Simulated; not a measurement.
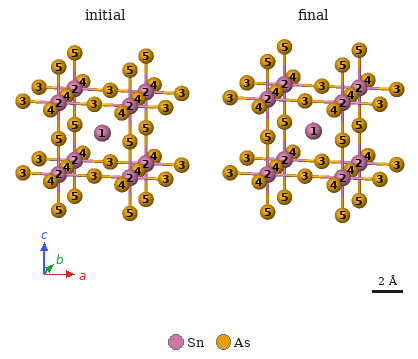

The structure of solid Sn2As3 (a generated structure, set up in Pm-3m) (coarse preliminary run) before (left) and after (right) a relaxation, at one scale.

The picture is a ball-and-stick view of the cell of the calculation, seen slightly off an axis.

All numbers below come from DFT PBE, scalar-relativistic, plane waves, PAW. Settings: plane-wave cutoff 420 eV; k-point mesh 4 × 4 × 4; occupations gaussian; smearing width 0.1 eV; no spin polarisation; cell and atoms relaxed; force threshold 0.04 eV/Å; at most 70 steps.

> Summarise the run.

After 1 accepted move (2 points after the start) the energy has fallen by 96.3 meV per atom. All forces vanish by symmetry, so only the cell relaxes. Pressure: 9.22 GPa at the start and −0.02 GPa at the end. The SCF was repeated once at an unchanged geometry on a basis and grid sized afresh for the cell, which shifted the energy by 1.1 meV per atom at most. The atoms keep their places relative to the cell (all moves are under 0.005 Å). The volume changes by +15.5 %, with a = b = c 4.991 → 5.236 Å (+4.9 %). Near-neighbour distances that change, for instance: Sn2–As3 2.495 → 2.618 Å. The space group stays Pm-3m (No. 221). Cost: 25 s on 1 thread of Intel(R) Xeon(R) Processor @ 2.50GHz (Skylake/Cascade Lake), on a shared host, peak memory 0.43 GiB.
